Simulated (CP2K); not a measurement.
# MNDO run of CH5NSSi (SMILES N[SiH2]C=S)

Aim: the energy change on altering one bond length of CH5NSSi at MNDO, from 2 runs. 

The results are computed with CP2K 2026.2.

1 further run of the same task is left out (it didn't finish).

## (1) The system as given

CH5NSSi has 9 atoms, charge 0, and is taken as a singlet. SMILES: `N[SiH2]C=S`. Geometry: relaxed at GFN2-xTB. This is one conformer, not always the lowest.

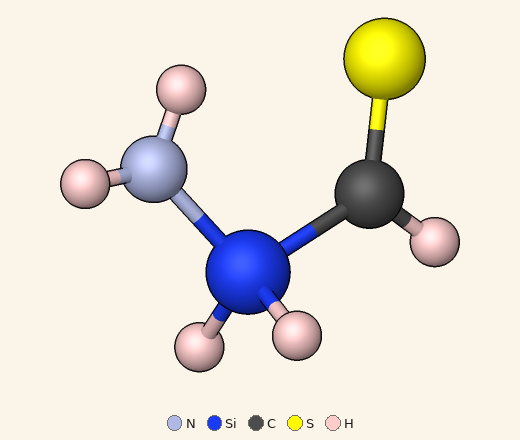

Viewed from a chosen angle; nitrogen light blue, silicon blue, carbon dark grey, sulfur yellow, hydrogen pink.

## (2) Energy and forces at MNDO

The input, molecule.xyz:

```xyz
9

N     -0.881970     0.515560    -1.040820
Si     0.642990     0.253530    -0.317220
C      0.234090    -0.575340     1.338010
S     -1.222760    -1.156070     1.738930
H     -1.666380    -0.048070    -0.750330
H     -0.980750     0.822210    -1.992700
H      1.565810    -0.663600    -1.002410
H      1.280970     1.541500    -0.045720
H      1.028010    -0.689720     2.072260
```

The input, molecule.inp:

```
&GLOBAL
    PROJECT molecule
    RUN_TYPE ENERGY_FORCE
    PRINT_LEVEL MEDIUM
&END

&FORCE_EVAL
    METHOD QS
    &DFT
        &QS
            METHOD MNDO
            EPS_DEFAULT 1.0E-10
            &SE
                &COULOMB
                    CUTOFF [angstrom] 50
                    RC_RANGE [angstrom] 0
                &END
                &EXCHANGE
                    CUTOFF [angstrom] 50
                    RC_RANGE [angstrom] 0
                &END
            &END
        &END
        &POISSON
            PERIODIC NONE
            POISSON_SOLVER ANALYTIC
        &END
        &SCF
            SCF_GUESS ATOMIC
            EPS_SCF 1.0E-07
            MAX_SCF 150
            ADDED_MOS 2
            &DIAGONALIZATION
                ALGORITHM STANDARD
            &END
            &MIXING
                METHOD DIRECT_P_MIXING
                ALPHA 0.4
            &END
        &END
        &PRINT
            &MOMENTS
                PERIODIC F
                REFERENCE COM
                MAX_MOMENT 1
            &END
            &MO ON
                ENERGIES T
                OCCUPATION_NUMBERS T
                NDIGITS 6
                &EACH
                    QS_SCF 0
                &END
                ADD_LAST NUMERIC
            &END
            &HIRSHFELD OFF
            &END
        &END
    &END
    &SUBSYS
        &CELL
            ABC 13.2 12.7 14.1
            PERIODIC NONE
        &END
        &TOPOLOGY
            COORD_FILE_NAME molecule.xyz
            COORD_FILE_FORMAT XYZ
            &CENTER_COORDINATES
            &END
        &END
    &END
    &PRINT
        &FORCES ON
        &END
    &END
&END
```

Command:

```console
OMP_NUM_THREADS=1 cp2k.psmp molecule.inp > molecule.out
```

Output:

```text
CP2K| version string:                                       CP2K version 2026.2
[...]
 GLOBAL| Method name                                                        CP2K
[...]
 GLOBAL| Run type                                                   ENERGY_FORCE
[...]
                             - Atoms:                                          9
[...]
                             - Spherical basis functions:                     21
[...]
 Number of electrons:                                                         24
[...]
     1 P_Mix/Diag. 0.40E+00    0.0     0.83884869       -21.0500765124 -2.11E+01
[...]
    29 DIIS/Diag.  0.31E-07    0.0     0.00000005       -26.5358911361 -6.39E-14
  *** SCF run converged in    29 steps ***
  Core-core repulsion energy [eV]:                           1330.30886408105221
  Core Hamiltonian energy [eV]:                             -1141.96021567921707
  Two-electron integral energy [eV]:                        -1820.85393616639681
  Electronic energy [eV]:                                   -2052.38718376241513
  Total energy [eV]:                                         -722.07831968136327
  Atomic reference energy [eV]:                               722.63702665698725
  Heat of formation [kcal/mol]:                                12.88408995619722
[...]
 SE_DIPOLE| Moment [Debye]         -1.62586049      -0.29677101       1.73046456
 SE_DIPOLE| Derivative [a.u.]       0.00000000       0.00000000       0.00000000
 ENERGY| Total FORCE_EVAL ( QS ) energy [hartree]            -26.535891136142482
 FORCES| Atomic forces [hartree/bohr]
 FORCES|   Atom     x               y               z               |f|
 FORCES|      1 -3.36877725E-03 -7.75766993E-03 -1.24584386E-02   1.50579811E-02
 FORCES|      2  1.77612023E-02 -9.78213868E-03  3.82417412E-02   4.32848855E-02
 FORCES|      3 -6.06775321E-02 -1.22965567E-02 -1.55458429E-02   6.38329181E-02
 FORCES|      4  6.79127198E-02  2.54905596E-02 -1.57302872E-02   7.42249828E-02
 FORCES|      5  8.74298329E-03  1.20835690E-02 -1.02375651E-02   1.80903327E-02
 FORCES|      6 -1.45187687E-03 -5.00934938E-03  1.46123334E-02   1.55152123E-02
 FORCES|      7 -2.10341789E-02  2.08132393E-02  1.00051559E-02   3.12366893E-02
 FORCES|      8 -1.06462424E-02 -2.56075189E-02 -7.99736468E-03   2.88625249E-02
 FORCES|      9  2.76170208E-03  2.06586568E-03 -8.89732019E-04   3.56180045E-03
 FORCES| Sum     2.77555756E-16 -2.77555756E-16  1.23165367E-15
 FORCES| Total atomic force                                       1.29268912E-15
[...]
```

It took 0.51 s on 1 thread of Arm Neoverse N1, shared host; peak memory 0.14 GiB.

## (3) The distorted shape

The input, molecule.xyz:

```xyz
9

N     -0.636621     1.012899    -2.033993
Si     0.888339     0.750869    -1.310393
C      0.234090    -0.575340     1.338010
S     -1.222760    -1.156070     1.738930
H     -1.421031     0.449269    -1.743503
H     -0.735401     1.319549    -2.985873
H      1.811159    -0.166261    -1.995583
H      1.526319     2.038839    -1.038893
H      1.028010    -0.689720     2.072260
```

The input, calc.inp:

```
&GLOBAL
 PROJECT_NAME calc
 RUN_TYPE ENERGY_FORCE
 PRINT_LEVEL MEDIUM
&END GLOBAL

&FORCE_EVAL
 METHOD Quickstep
 &DFT
  CHARGE 0
  MULTIPLICITY 1
  # Quickstep
  &QS
   METHOD MNDO
   EPS_DEFAULT 1.0E-10
   &SE
    &COULOMB
     CUTOFF [angstrom] 50
     RC_RANGE [angstrom] 0
    &END COULOMB
    &EXCHANGE
     CUTOFF [angstrom] 50
     RC_RANGE [angstrom] 0
    &END EXCHANGE
   &END SE
  &END QS
  &POISSON
   PERIODIC NONE
   POISSON_SOLVER ANALYTIC
  &END POISSON
  # SCF settings
  &SCF
   SCF_GUESS ATOMIC
   EPS_SCF 1.0E-07
   MAX_SCF 150
   ADDED_MOS 2
   &DIAGONALIZATION
    ALGORITHM STANDARD
   &END DIAGONALIZATION
   &MIXING
    METHOD DIRECT_P_MIXING
    ALPHA 0.4
   &END MIXING
  &END SCF
  # extra output
  &PRINT
   &MOMENTS
    PERIODIC F
    REFERENCE COM
    MAX_MOMENT 1
   &END MOMENTS
   &MO ON
    ENERGIES T
    OCCUPATION_NUMBERS T
    NDIGITS 6
    &EACH
     QS_SCF 0
    &END EACH
    ADD_LAST NUMERIC
   &END MO
   &HIRSHFELD OFF
   &END HIRSHFELD
  &END PRINT
 &END DFT
 &SUBSYS
  &CELL
   ABC [angstrom] 13.2 13.2 15.1
   PERIODIC NONE
  &END CELL
  &TOPOLOGY
   COORD_FILE_NAME molecule.xyz
   COORD_FILE_FORMAT XYZ
   &CENTER_COORDINATES
   &END CENTER_COORDINATES
  &END TOPOLOGY
 &END SUBSYS
 &PRINT
  &FORCES ON
  &END FORCES
 &END PRINT
&END FORCE_EVAL
```

Command:

```console
OMP_NUM_THREADS=1 cp2k.psmp -i calc.inp > calc.out 2>&1
```

Output:

```text
CP2K| version string:                                       CP2K version 2026.2
[...]
 GLOBAL| Method name                                                        CP2K
[...]
 GLOBAL| Run type                                                   ENERGY_FORCE
[...]
                             - Atoms:                                          9
[...]
                             - Spherical basis functions:                     21
[...]
 Number of electrons:                                                         24
[...]
     1 P_Mix/Diag. 0.40E+00    0.0     0.83081592       -21.1394913779 -2.11E+01
[...]
    27 DIIS/Diag.  0.33E-07    0.0     0.00000005       -26.3787346535 -1.07E-14
  *** SCF run converged in    27 steps ***
  Core-core repulsion energy [eV]:                           1175.74090905421508
  Core Hamiltonian energy [eV]:                             -1142.11735842002986
  Two-electron integral energy [eV]:                        -1502.85084988079029
  Electronic energy [eV]:                                   -1893.54278336042512
  Total energy [eV]:                                         -717.80187430620992
  Atomic reference energy [eV]:                               722.63702665698725
  Heat of formation [kcal/mol]:                               111.50127089384283
[...]
 SE_DIPOLE| Moment [Debye]         -3.29348201      -2.10445932       4.92475793
 SE_DIPOLE| Derivative [a.u.]       0.00000000       0.00000000       0.00000000
 ENERGY| Total FORCE_EVAL ( QS ) energy [hartree]            -26.378734653484472
 FORCES| Atomic forces [hartree/bohr]
 FORCES|   Atom     x               y               z               |f|
 FORCES|      1  2.93874774E-03 -1.58033242E-02  5.78245663E-04   1.60846405E-02
 FORCES|      2  1.45301059E-02 -2.47618430E-03  2.26838919E-02   2.70520687E-02
 FORCES|      3 -6.94632961E-02 -1.99293979E-02 -2.06848958E-03   7.22952907E-02
 FORCES|      4  7.46774712E-02  3.46877943E-02 -3.14138250E-02   8.81294286E-02
 FORCES|      5  9.11765849E-03  1.15355220E-02 -7.84552617E-03   1.66659007E-02
 FORCES|      6 -1.70695409E-03 -4.07461905E-03  1.42152472E-02   1.48858814E-02
 FORCES|      7 -2.36962095E-02  1.73090787E-02  1.75512065E-02   3.41929729E-02
 FORCES|      8 -1.29321547E-02 -2.90202101E-02 -1.49584786E-03   3.18064582E-02
 FORCES|      9  6.53463104E-03  7.77134051E-03 -1.22049027E-02   1.58762334E-02
 FORCES| Sum    -9.02056208E-16 -2.77555756E-17 -2.01227923E-16
 FORCES| Total atomic force                                       9.24645040E-16
[...]
```

Wall time 0.51 s (1 thread of Arm Neoverse N1, shared host); peak memory 0.13 GiB.

## (4) What came out

At MNDO:

```
                                                          quantity           value
                                         first shape: total energy    -26.53589 Eh
                                        first shape: dipole moment          2.39 D
                                          first shape: HOMO energy        -8.99 eV
                                          first shape: LUMO energy        -0.73 eV
                                        first shape: HOMO–LUMO gap         8.26 eV
            first shape: heat of formation at this unrelaxed shape   12.9 kcal/mol
                             first shape: largest force on an atom      3.817 eV/Å
                                     distorted shape: total energy    -26.37873 Eh
                                    distorted shape: dipole moment          6.29 D
                                      distorted shape: HOMO energy        -7.20 eV
                                      distorted shape: LUMO energy        -1.28 eV
                                    distorted shape: HOMO–LUMO gap         5.92 eV
        distorted shape: heat of formation at this unrelaxed shape  111.5 kcal/mol
                         distorted shape: largest force on an atom      4.532 eV/Å
energy change with the Si2–C3 bond stretched from 1.896 to 3.033 Å        4.276 eV
```

In words: One bond (distorted shape) is far stretched, which a spin-restricted single reference describes badly. With the Si2–C3 bond stretched from 1.896 to 3.033 Å the energy rises by 4.28 eV (99 kcal/mol). The first shape isn't relaxed at this level, so the change isn't measured from a minimum. A restricted reference can't describe the breaking bond well at this length. The largest force (first shape) is 3.82 eV/Å: the shape isn't a stationary point for this species at this level.
